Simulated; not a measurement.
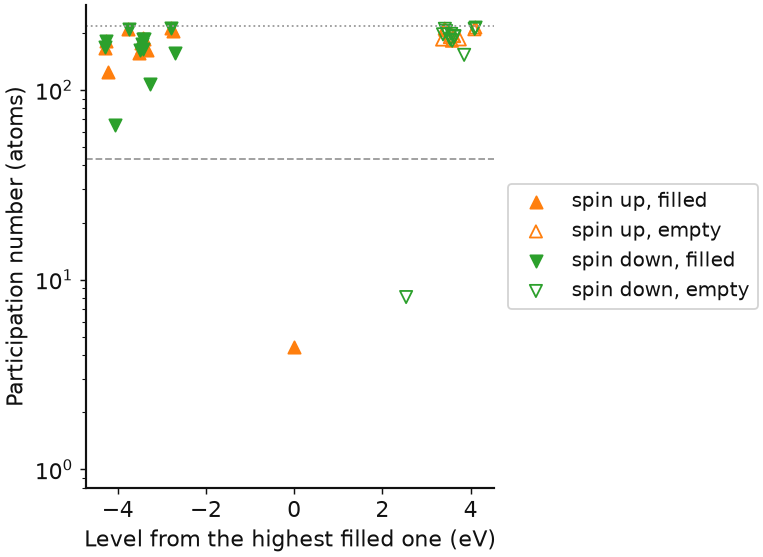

Levels near the gap of a 216-atom cell against the number of atoms over which each spreads (dotted: all atoms; dashed: a fifth of them). Host C with N on a site of C.

System: C$_{215}$N (defect cell), 216 atoms in the cell.

Computed with an electronic-structure code: DFT, HSE06, PAW, plane waves, one k point, (0.25, 0.25, 0.25), Fermi-Dirac smearing of 0.01 eV.

**Which of these levels are localised (under the dashed line)?**

2 of the 48 levels shown spread over less than a fifth of the cell: 0.00 eV (spin up, filled, over about 4 atoms, mostly C) and 2.54 eV (spin down, empty, over about 8 atoms, mostly C).

**What is the spin state?**

The cell's moment is 1.0 μB.

One k point in a finite cell, so levels carry errors of tenths of an eV.

The HSE06 single point behind this (216 atoms in its input) needed 1.7 min (wall time) on one NVIDIA H100 GPU, with 11 threads of AMD EPYC 7R13. The host was shared, so the time is rough. The program was a development build.
